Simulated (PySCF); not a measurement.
Pb: atomic calculation

- system: Pb, configuration 1s2 2s2 2p6 3s2 3p6 3d10 4s2 4p6 4d10 4f14 5s2 5p6 5d10 6s1 6p3, multiplicity 3.
- method: unrestricted PBE0, cc-pwCVTZ-PP with ECP60, scalar-relativistic core potential (PySCF)

## The input
```python
from pyscf import gto, scf, dft, mp, cc
mol = gto.M(atom="Pb 0 0 0", charge=0, spin=2, symmetry="D2h",
            basis="cc-pwCVTZ-PP",
            ecp="cc-pwCVTZ-PP")
mf = dft.UKS(mol, xc="PBE0")
mf.irrep_nelec = {'Ag': (3, 4), 'B1g': (1, 1), 'B2g': (1, 1), 'B3g': (1, 1), 'B1u': (2, 1), 'B2u': (2, 1), 'B3u': (2, 1)}
mf.kernel()
```

The script is an equivalent of what the driver set up; the driver started from orbitals of its own, so the log can be shorter than this script's would be, and it computed the properties (radii, ⟨L²⟩, response) afterwards. It held the occupations shell by shell, which the script's counts by irreducible representation don't always enforce.

## Log (extracts)
```
damping factor = 0
level_shift factor = 0
DIIS = <class 'pyscf.scf.diis.CDIIS'>
diis_start_cycle = 1
diis_space = 10
diis_damp = 0
SCF conv_tol = 1e-09
SCF conv_tol_grad = None
number electrons alpha = 12  beta = 10
XC functionals = PBE0
    C. Adamo and V. Barone.,  J. Chem. Phys. 110, 6158 (1999)
    M. Ernzerhof and G. E. Scuseria.,  J. Chem. Phys. 110, 5029 (1999)
cycle= 1 E= -192.509010403521  delta_E= -0.00924  |g|= 0.0148  |ddm|= 0.558
cycle= 2 E= -192.509092129964  delta_E= -8.17e-05  |g|= 0.00382  |ddm|= 0.0298
cycle= 3 E= -192.509095682841  delta_E= -3.55e-06  |g|= 0.00319  |ddm|= 0.0144
cycle= 4 E= -192.509098223258  delta_E= -2.54e-06  |g|= 0.000166  |ddm|= 0.00392
cycle= 5 E= -192.509098241364  delta_E= -1.81e-08  |g|= 1.35e-05  |ddm|= 0.000493
cycle= 6 E= -192.509098241481  delta_E= -1.17e-10  |g|= 5.63e-07  |ddm|= 5.34e-05
converged SCF energy = -192.509098241481  <S^2> = 3.000701  2S+1 = 3.6059401
```

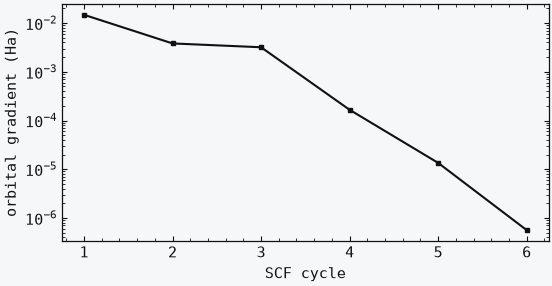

Figure 1. Convergence: orbital gradient against the SCF cycle. The residual falls at every step. It goes from 0.015 to 5.6×10⁻⁷ in 6 steps.

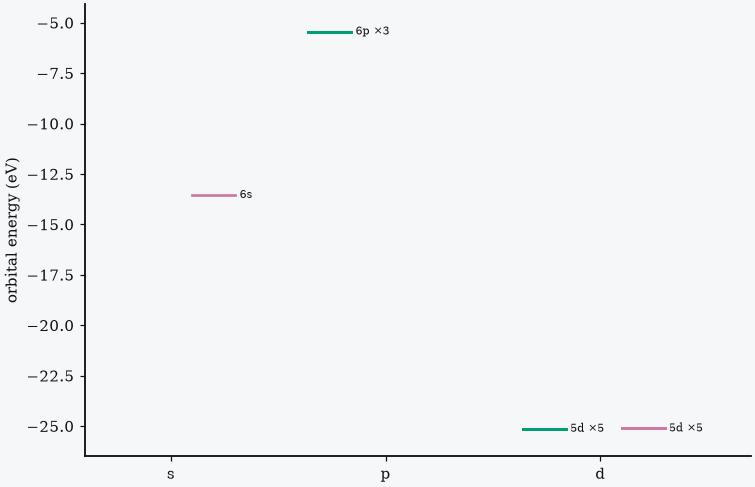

Figure 2. Orbital energies of the mean field, from the top down to −25.1 eV, by angular momentum, α spin at the left of each column and β at the right; ×n counts the orbitals under one label. Empty levels that the record names by l alone aren't drawn. The highest filled orbital is 6p α at −5.44 eV, the lowest empty one s α at −12.7 eV.

## Results in brief

```
                                                quantity                      value
                                                 outcome                  converged
total energy (valence electrons, under a core potential)        −192.509098 hartree
                                                    ⟨S²⟩                      3.001
                                          SCF iterations                          6
                                                hardware  1 CPU thread, shared host
                                                CPU time    2.6 s (integrals apart)
```

## Notes

The driver held the occupations shell by shell, and empty s levels lie below the filled 6p. This is not the ground configuration of the species. ⟨S²⟩ is 3.00 where a pure state of this multiplicity has 2.00, so the determinant is spin-contaminated.
